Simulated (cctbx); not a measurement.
# What bonding does to the structure factors of BiTe

BiTe (space group Fm3̄m, No. 225), a = 6.490 Å. Static structure factors of the conventional cell, from a PBE density from GPAW (a 450 eV cutoff and 6 × 6 × 6 k-points), are set against those of free spherical atoms at the same places. The geometry is the one relaxed with PBE. The right panel gives the relative changes of the structure factors for X-rays and for electrons, without the weakest reflections.

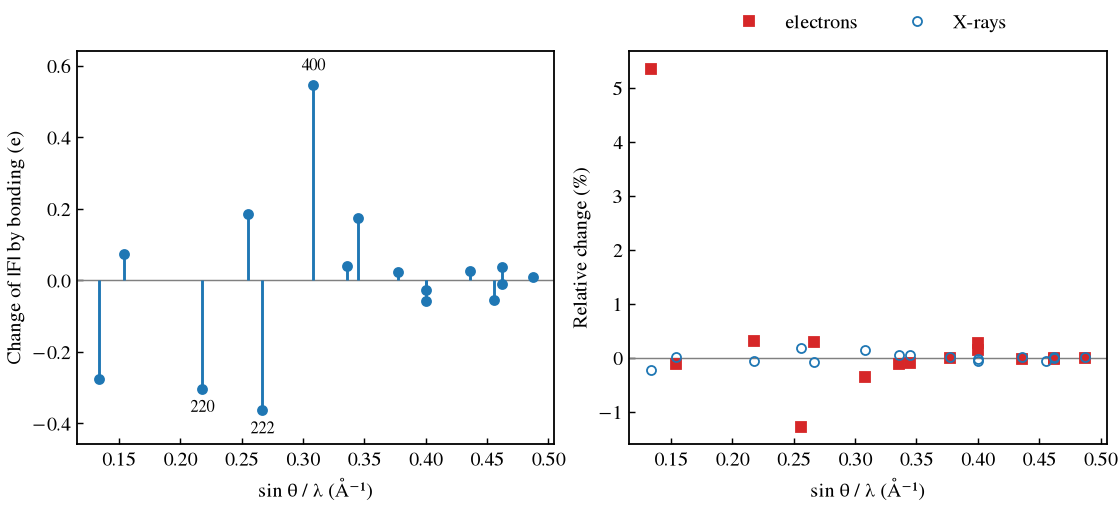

Among the reflections shown the largest change is on 400: |F| goes from 389.96 to 390.50 e, a change of +0.1 %. Electrons feel the nuclei and the electrons together, and at low angles the two nearly cancel, so the same change of density weighs more: for electrons the structure factor of 111 changes by 5.3 %, for X-rays by −0.2 %.

```
reflection  d (Å)  free atoms (e)  crystal (e)  change (e)
       111  3.747          118.84       118.56      −0.276
       200  3.245          474.35       474.42       0.072
       220  2.295          437.18       436.87      −0.304
       311  1.957          109.37       109.56       0.186
       222  1.873          410.78       410.41      −0.364
       400  1.623          389.96       390.50       0.545
       331  1.489          102.07       102.11       0.040
       420  1.451          372.61       372.79       0.173
```

The run says nothing on whether this crystal structure is the stable one.

Values given without a source come from calculations.

Measured cost of this study's runs, whether or not they are used above (BiTe), on shared hosts:

| program | run | level | atoms | k-mesh | cutoff | hardware | wall time |
| --- | --- | --- | --- | --- | --- | --- | --- |
| GPAW | SCF and density | PBE | 2 | 6×6×6 | 450 eV | 4 MPI ranks of Arm Neoverse N1 | 9.8 s |
| cctbx | structure factors | – | – | – | – | 1 thread of Arm Neoverse N1 | 0.51 s |

Each time is that of one step. Some steps read the files of earlier runs, which need not all be listed here.
